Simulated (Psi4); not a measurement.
# SVWN5/6-31G(d) (spherical functions) run of GaSiH4OF (SMILES [F][GaH][O][SiH3])

Aim: the energy change on altering one bond length of GaSiH4OF at SVWN5/6-31G* (spherical functions), from 2 runs. 

The calculation is run with Psi4 1.11.

6 further runs of the same task are left out: 6 that didn't finish.

### 1 Starting point

GaSiH4OF: 8 atoms, total charge 0, spin state singlet. SMILES: `[F][GaH][O][SiH3]`. The shape is that of a PBE0-D4/def2-TZVP optimisation. This is one conformer, not always the lowest.

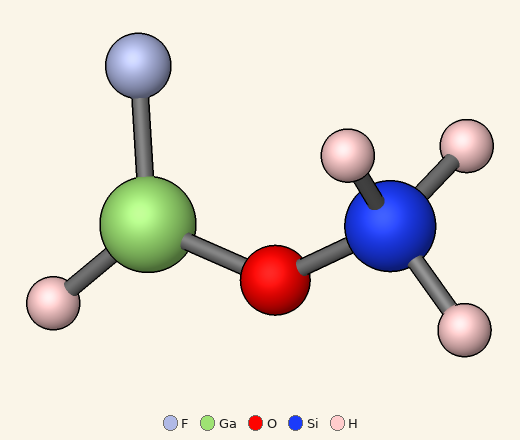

Viewed from a chosen angle; fluorine light blue, gallium green, oxygen red, silicon blue, hydrogen pink.

### 2 Energy and gradient at SVWN5/6-31G(d) (spherical functions)

Contents of run.py:

```python
import psi4

psi4.set_memory('2200 MB')
psi4.set_num_threads(1)
psi4.set_output_file('run.log', False)

m = psi4.geometry("""
0 1
F
Ga 1 1.750961
O 2 1.762738 1 112.96489
Si 3 1.639099 2 138.20541 1 0.10221
H 2 1.536585 1 121.91538 3 -179.97906
H 4 1.485094 3 108.02617 2 179.87469
H 4 1.487467 6 109.07157 3 -120.71077
H 4 1.48749 6 109.06368 7 -118.58404
symmetry c1
""")

options = {'basis': '6-31G*', 'puream': True, 'e_convergence': 1e-09, 'd_convergence': 1e-08, 'scf_type': 'pk', 'dft_radial_points': 99, 'dft_spherical_points': 590}
psi4.set_options(options)

E, wfn = psi4.gradient("scf", dft_functional={"name": "SVWN5", "x_functionals": {"LDA_X": {}}, "c_functionals": {"LDA_C_VWN": {}}}, molecule=m, return_wfn=True)
print('gradient / Eh bohr^-1')
print(E.np.round(6))
print(f'energy = {wfn.energy():.10f} Eh')
```

Command:

```bash
$ python run.py
```

run.log:

```text
[...]
  Running in c1 symmetry.
[...]
  Nuclear repulsion =  350.543635383731896
[...]
  Multiplicity = 1
[...]
  Nalpha       = 33
  Nbeta        = 33
[...]
    Number of basis functions: 86
[...]
   @RKS iter   1: -2384.13499332277934   -1.31956e+00   3.60318e-02 DIIS/ADIIS
[...]
   @RKS iter  14: -2386.21953861962356    4.54747e-13   8.48211e-09 DIIS
[...]
    Orbital Energies [Eh]
    ---------------------
    Doubly Occupied:
       1A   -370.242135     2A    -65.114856     3A    -45.313548
       4A    -40.217608     5A    -40.212970     6A    -40.212664
       7A    -24.060319     8A    -18.621682     9A     -5.301839
      10A     -5.029106    11A     -3.651177    12A     -3.641250
      13A     -3.640481    14A     -3.471696    15A     -3.468622
      16A     -3.468611    17A     -1.022168    18A     -0.895791
      19A     -0.780660    20A     -0.779299    21A     -0.778274
      22A     -0.774047    23A     -0.763988    24A     -0.503541
      25A     -0.434809    26A     -0.375819    27A     -0.361236
      28A     -0.345843    29A     -0.327588    30A     -0.325769
      31A     -0.309260    32A     -0.269761    33A     -0.268533
[...]
  @RKS Final Energy: -2386.21953861962356
   => Energetics <=
    Nuclear Repulsion Energy =            350.5436353837318961
    One-Electron Energy =               -4028.2915335136085559
    Two-Electron Energy =                1402.6250964724613368
    DFT Exchange-Correlation Energy =    -111.0967369622081407
    Empirical Dispersion Energy =           0.0000000000000000
    VV10 Nonlocal Energy =                  0.0000000000000000
    Total Energy =                      -2386.2195386196235631
[...]
 Multipole Moments:
 ------------------------------------------------------------------------------------
     Multipole            Electronic (a.u.)      Nuclear  (a.u.)        Total (a.u.)
 ------------------------------------------------------------------------------------
 L = 1.  Multiply by 2.5417464519 to convert [e a0] to [Debye]
 Dipole X            :         -0.0083025            0.0086381            0.0003356
 Dipole Y            :         12.8722428          -12.5468679            0.3253749
 Dipole Z            :         -1.5126130            1.9806065            0.4679935
 Magnitude           :                                                    0.5699884
[...]
  -Total Gradient:
     Atom            X                  Y                   Z
    ------   -----------------  -----------------  -----------------
       1       -0.000005355946     0.000551576135    -0.005845506509
       2        0.000011445200     0.003392428474     0.008558372727
       3        0.000009698900    -0.011358028726    -0.007444974942
       4       -0.000014539015     0.002064974981     0.004423255527
       5       -0.000002385241    -0.001720736586    -0.001582182304
       6       -0.000001588896     0.003214668188    -0.004203067501
       7        0.004389370710     0.001932544496     0.003046462652
       8       -0.004386579702     0.001920011477     0.003050599236
[...]
```

The script printed:

```text
gradient / Eh bohr^-1
[[-5.0000e-06  5.5200e-04 -5.8460e-03]
 [ 1.1000e-05  3.3920e-03  8.5580e-03]
 [ 1.0000e-05 -1.1358e-02 -7.4450e-03]
 [-1.5000e-05  2.0650e-03  4.4230e-03]
 [-2.0000e-06 -1.7210e-03 -1.5820e-03]
 [-2.0000e-06  3.2150e-03 -4.2030e-03]
 [ 4.3890e-03  1.9330e-03  3.0460e-03]
 [-4.3870e-03  1.9200e-03  3.0510e-03]]
energy = -2386.2195386196 Eh
```

Run time: 13 s. Hardware: 1 thread of Intel Xeon 6975P-C (Granite Rapids), shared host; peak memory 0.55 GiB.

### 3 The distorted shape: a single-point energy at SVWN5/6-31G(d) (spherical functions)

Contents of input.in:

```
memory 2200 mb

molecule mol {
  0 1
  F
  Ga 1 r2
  O 2 r3 1 a3
  Si 3 r4 2 a4 1 d4
  H 2 r5 1 a5 3 d5
  H 4 r6 3 a6 2 d6
  H 4 r7 6 a7 3 d7
  H 4 r8 6 a8 7 d8

  r2 = 1.750961
  r3 = 1.762738
  a3 = 112.96489
  r4 = 1.885
  a4 = 138.20539
  d4 = 0.10221
  r5 = 1.536585
  a5 = 121.91538
  d5 = -179.97906
  r6 = 1.485094
  a6 = 108.02616
  d6 = 179.87469
  r7 = 1.487467
  a7 = 109.07157
  d7 = -120.71077
  r8 = 1.48749
  a8 = 109.06368
  d8 = -118.58404
  units angstrom
  symmetry c1
  no_reorient
  no_com
}

set basis 6-31G*
set puream true
set e_convergence 1e-09
set d_convergence 1e-08
set scf_type pk
set dft_radial_points 99
set dft_spherical_points 590

result, w = energy("scf", dft_functional={"name": "SVWN5", "x_functionals": {"LDA_X": {}}, "c_functionals": {"LDA_C_VWN": {}}}, return_wfn=True)
```

Command:

```bash
$ psi4 -i input.in -o input.out -n 1
```

input.out:

```text
[...]
  Running in c1 symmetry.
[...]
  Nuclear repulsion =  338.897811889098762
[...]
  Multiplicity = 1
[...]
  Nalpha       = 33
  Nbeta        = 33
[...]
    Number of basis functions: 86
[...]
   @RKS iter   1: -2384.12205741312255   -1.48735e+00   3.59579e-02 DIIS/ADIIS
[...]
   @RKS iter  15: -2386.19934947164984    4.54747e-13   1.08347e-09 DIIS
[...]
    Orbital Energies [Eh]
    ---------------------
    Doubly Occupied:
       1A   -370.227287     2A    -65.141963     3A    -45.298846
       4A    -40.202821     5A    -40.198280     6A    -40.197992
       7A    -24.048014     8A    -18.616810     9A     -5.287017
      10A     -5.052390    11A     -3.636168    12A     -3.626623
      13A     -3.625632    14A     -3.495398    15A     -3.492019
      16A     -3.492009    17A     -1.010363    18A     -0.856894
      19A     -0.765641    20A     -0.764492    21A     -0.763300
      22A     -0.758348    23A     -0.743611    24A     -0.501193
      25A     -0.429578    26A     -0.360226    27A     -0.345774
      28A     -0.332525    29A     -0.323966    30A     -0.317839
      31A     -0.298249    32A     -0.263859    33A     -0.263156
[...]
  @RKS Final Energy: -2386.19934947164984
   => Energetics <=
    Nuclear Repulsion Energy =            338.8978118890987616
    One-Electron Energy =               -4005.5147141684033159
    Two-Electron Energy =                1391.4235831884620893
    DFT Exchange-Correlation Energy =    -111.0060303808072177
    Empirical Dispersion Energy =           0.0000000000000000
    VV10 Nonlocal Energy =                  0.0000000000000000
    Total Energy =                      -2386.1993494716498390
[...]
 Multipole Moments:
 ------------------------------------------------------------------------------------
     Multipole            Electronic (a.u.)      Nuclear  (a.u.)        Total (a.u.)
 ------------------------------------------------------------------------------------
 L = 1.  Multiply by 2.5417464519 to convert [e a0] to [Debye]
 Dipole X            :         -0.0088633            0.0097141            0.0008507
 Dipole Y            :         13.1936034          -13.4034626           -0.2098592
 Dipole Z            :         -1.2927101            1.6885002            0.3957902
 Magnitude           :                                                    0.4479860
[...]
```

Wall time 8.4 s (1 thread of Intel Xeon 6975P-C (Granite Rapids), shared host); peak memory 0.55 GiB.

### 4 Results

At SVWN5/6-31G* (spherical functions):

| quantity | value |
| --- | --- |
| first shape: total energy | -2386.21954 Eh |
| first shape: dipole moment | 1.45 D |
| first shape: HOMO energy | -7.31 eV |
| first shape: LUMO energy | -2.09 eV |
| first shape: HOMO–LUMO gap | 5.22 eV |
| first shape: largest force on an atom | 0.698 eV/Å |
| distorted shape: total energy | -2386.19935 Eh |
| distorted shape: dipole moment | 1.14 D |
| distorted shape: HOMO energy | -7.16 eV |
| distorted shape: LUMO energy | -1.89 eV |
| distorted shape: HOMO–LUMO gap | 5.27 eV |
| energy change with the O3–Si4 bond stretched from 1.639 to 1.885 Å | 0.549 eV |

What this shows: With the O3–Si4 bond stretched from 1.639 to 1.885 Å the energy rises by 0.55 eV (12.7 kcal/mol). The first shape isn't relaxed at this level, so the change isn't measured from a minimum. The largest force (first shape) is 0.70 eV/Å: the shape isn't a stationary point for this species at this level.
